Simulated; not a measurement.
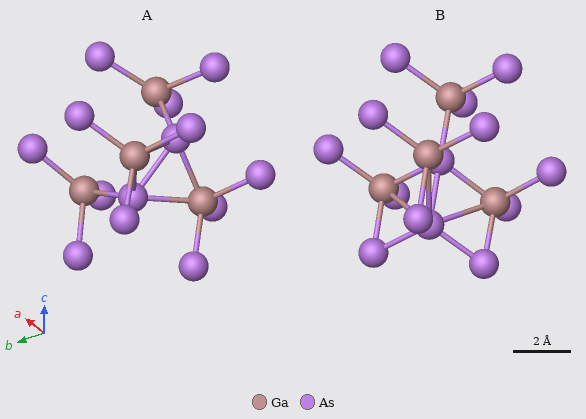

Two geometries of a defect cell of composition Ga$_{32}$As$_{33}$ (cell charge −2), drawn at one scale. One is the start of a relaxation, the other its converged end. The picture is a ball-and-stick view of the atoms within 4.2 Å of the atom that moves most (axes of the cell of the calculation (origin shifted)), seen from a free direction.

Method: DFT, PBEsol, PAW, plane waves. Settings: plane-wave cutoff 420 eV; k-point mesh 1 × 1 × 1; mesh shifted by (0.25, 0.25, 0.25); collinear spin; atoms relaxed in a fixed cell; force threshold 0.03 eV/Å; at most 80 steps.

Q: Which of the two is the end point?

A: Structure A is the relaxed one. The atoms of the start lie slightly off their symmetric places, so part of the fall in energy undoes that. After 16 geometry steps the energy has fallen by 3.453 eV per cell of the calculation. Largest force component: 1.5 eV/Å at the start, 0.023 eV/Å at the end. The atom that moves furthest is an As atom (1.35 Å along [−1 −2 2]). Largest moves by element: As 1.35 Å, Ga 0.29 Å. The cell doesn't change. Some distances before and after: As–Ga 2.458 → 4.061 Å, As–As 4.022 → 2.873 Å, As–As 2.402 → 3.250 Å, As–As 2.455 → 3.216 Å. Bonds break, among them: As–As (2.40 → 3.25 Å). Among the angles between lasting bonds that change: Ga–As–As 178.1° → 112.1°, As–Ga–As 110.6° → 72.5°, Ga–As–Ga 88.1° → 120.6°. The run took 41 s on 1 × NVIDIA GB300 Max-Q with 8 threads of Arm Neoverse-V2, peak memory 2.5 GiB.

Limits of the set-up: the cell is charged, on a uniform background, and energies carry no finite-size correction.
